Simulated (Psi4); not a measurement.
## Field calculation, with input and output: GaCl

- system: GaCl, SMILES [Cl][Ga]
- method: A-CCSD(T)/6-31G*, RHF, sfX2C, in an applied electric field (Psi4 1.11)

The run did not end well. The geometry comes from this level: GFN2-xTB.

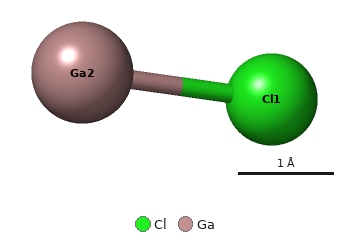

The input geometry (ball-and-stick view, seen at a tilt; atoms are numbered from 1 in the order of the input). Sticks mark near contacts. Bond lengths as drawn: Cl–Ga 2.17 Å.

## The input (clga.py)
```python
import psi4

psi4.set_memory('1600 MB')
psi4.set_num_threads(1)
psi4.set_output_file('psi4.out', False)

mol = psi4.geometry("""
Cl     0.000000     0.000000     0.000000
Ga     0.000000     0.000000     2.168600
symmetry c1
no_reorient
no_com
""")

options = {'basis': '6-31G*', 'scf_type': 'df', 'freeze_core': True, 'perturb_h': True, 'perturb_with': 'dipole', 'perturb_dipole': [-0.0, -0.01, -0.0], 'relativistic': 'x2c'}
psi4.set_options(options)

E, wfn = psi4.energy('a-ccsd(t)', return_wfn=True)
print(f'total energy {E:.8f} hartree = {E * 27.211386:.5f} eV')
```

Run on 1 thread of Intel Xeon @ 2.90GHz (Ice Lake), 16 GiB of memory available, shared host.

Launch command:
```bash
python clga.py
```

## Log
```
Psi4 1.11 release

Relativistic analytic gradients are not implemented yet, re-routing to finite differences.

   => Loading Basis Set <=

    Name: 6-31G*
    Role: ORBITAL
    Keyword: BASIS

         ---------------------------------------------------------
                                   SCF
                              RHF Reference
                        1 Threads,   1525 MiB Core
         ---------------------------------------------------------

  ==> Geometry <==

    Molecular point group: c1
    Full point group: C_inf_v

    Geometry (in Angstrom), charge = 0, multiplicity = 1:

       Center              X                  Y                   Z               Mass
    ------------   -----------------  -----------------  -----------------  -----------------
         CL           0.000000000000     0.000000000000     0.000000000000    34.968852682000
         GA           0.000000000000     0.000000000000     2.168600000000    68.925573500000

  Running in c1 symmetry.

  Rotational constants: A = ************  B =      0.05201  C =      0.05201 [cm^-1]
  Rotational constants: A = ************  B =   1559.11412  C =   1559.11412 [MHz]
  Nuclear repulsion =  128.597431533288756

  Charge       = 0
  Multiplicity = 1
  Electrons    = 48
  Nalpha       = 24
  Nbeta        = 24

  ==> Algorithm <==

  SCF Algorithm Type is DF.
  DIIS enabled.
  MOM disabled.
  Fractional occupation disabled.
  Guess Type is SAD.
  Energy threshold   = 1.00e-08
  Density threshold  = 1.00e-08
  Integral threshold = 1.00e-12

  ==> Primary Basis <==

  Basis Set: 6-31G*
    Blend: 6-31G*
    Number of shells: 20
    Number of basis functions: 54
    Number of Cartesian functions: 54
    Spherical Harmonics?: false
    Max angular momentum: 2

   => Loading Basis Set <=

    Name: (6-31G* AUX)
    Role: JKFIT
    Keyword: DF_BASIS_SCF

   => Loading Basis Set <=

    Name: (6-31G* AUX)
    Role: DECON
    Keyword: BASIS_RELATIVISTIC

  ==> Integral Setup <==

  DFHelper Memory: AOs need 0.009 GiB; user supplied 1.118 GiB.
  SCF_SUBTYPE=INCORE selected. In-core MEM_DF algorithm will be used.
  Using in-core AOs.

  ==> MemDFJK: Density-Fitted J/K Matrices <==

    J tasked:                   Yes
    K tasked:                   Yes
    wK tasked:                   No
    Memory [MiB]:              1144
    Algorithm:                 Core
    Schwarz Cutoff:           1E-12
    Mask sparsity (%):       2.0576
    Fitting Condition:        1E-10

   => Auxiliary Basis Set <=

  Basis Set: (6-31G* AUX)
    Blend: CC-PVDZ-JKFIT
    Number of shells: 83
    Number of basis functions: 339
    Number of Cartesian functions: 339
    Spherical Harmonics?: false
    Max angular momentum: 3

 OEINTS: Using relativistic (X2C) overlap, kinetic, and potential integrals.
  Perturbing V by -0.010000 mu(y).

  perturb_with = DIPOLE         ------------------------------------------------------------
         Spin-Free X2C Integrals at the One-Electron Level (SFX2C-1e)
         ------------------------------------------------------------

  ==> X2C Options <==

    Computational Basis: 6-31G*
    X2C Basis: (6-31G* AUX)
    The X2C Hamiltonian will be computed in the X2C Basis

    Perturbing V by -0.010000 mu(y).

    Comparing only 54 out of 152 elements of H_Dirac

    The 1-norm of |H_X2C - H_Dirac| is: 74378.541125126925

    WARNING: The X2C and Dirac Hamiltonians have substatially different eigenvalues!
             This is probably caused by the recontraction of the basis set.

  Minimum eigenvalue in the overlap matrix is 6.8122847150E-04.
  Reciprocal condition number of the overlap matrix is 1.3043311539E-04.
    Using symmetric orthogonalization.

  ==> Pre-Iterations <==

  SCF Guess: Superposition of Atomic Densities via on-the-fly atomic UHF (no occupation information).

   -------------------------
    Irrep   Nso     Nmo
   -------------------------
     A         54      54
   -------------------------
    Total      54      54
   -------------------------

  ==> Iterations <==

                           Total Energy        Delta E     RMS |[F,P]|

   @DF-RHF iter SAD: -149293.23782392637804   -1.49293e+05   0.00000e+00
   @DF-RHF iter   1: -149334.66062374241301   -4.14228e+01   5.16194e-02 DIIS/ADIIS
   @DF-RHF iter   2: -149334.49438855584594    1.66235e-01   6.01924e-02 DIIS/ADIIS
   @DF-RHF iter   3: -149336.23445822266513   -1.74007e+00   2.19157e-03 DIIS/ADIIS
   @DF-RHF iter   4: -149336.24015410005813   -5.69588e-03   4.76611e-04 DIIS/ADIIS
   @DF-RHF iter   5: -149336.24063043078058   -4.76331e-04   1.24040e-04 DIIS/ADIIS
   @DF-RHF iter   6: -149336.24068376136711   -5.33306e-05   2.47118e-05 DIIS
   @DF-RHF iter   7: -149336.24068800953683   -4.24817e-06   7.13372e-06 DIIS
   @DF-RHF iter   8: -149336.24068833832280   -3.28786e-07   1.26395e-06 DIIS
   @DF-RHF iter   9: -149336.24068834690843   -8.58563e-09   5.00175e-07 DIIS
[... 81 lines of further cycles ...]
   @DF-RHF iter  91: -149336.24068834722857    2.61934e-10   3.77924e-07 DIIS
   @DF-RHF iter  92: -149336.24068834734499   -1.16415e-10   3.77919e-07 DIIS
   @DF-RHF iter  93: -149336.24068834731588    2.91038e-11   3.77845e-07 DIIS
   @DF-RHF iter  94: -149336.24068834746140   -1.45519e-10   3.77897e-07 DIIS
   @DF-RHF iter  95: -149336.24068834722857    2.32831e-10   3.77942e-07 DIIS
   @DF-RHF iter  96: -149336.24068834751961   -2.91038e-10   3.77934e-07 DIIS
   @DF-RHF iter  97: -149336.24068834769423   -1.74623e-10   3.77909e-07 DIIS
   @DF-RHF iter  98: -149336.24068834725767    4.36557e-10   3.77895e-07 DIIS
   @DF-RHF iter  99: -149336.24068834728678   -2.91038e-11   3.77884e-07 DIIS
   @DF-RHF iter 100: -149336.24068834731588   -2.91038e-11   3.77878e-07 DIIS

PsiException: Could not converge SCF iterations in 100 iterations.

  Failed to converge.
```

## Standard output
```
Traceback (most recent call last):
  [frames left out]
psi4.driver.p4util.exceptions.SCFConvergenceError: Could not converge SCF iterations in 100 iterations.
```

## Outcome

| quantity | value |
| --- | --- |
| outcome | not converged |
| wall time | 2.8 s |
| peak memory | 0.21 GiB |

## What went wrong

The run did not converge: “psi4.driver.p4util.exceptions.SCFConvergenceError: Could not converge SCF iterations in 100 iterations.” Its last values are not results.
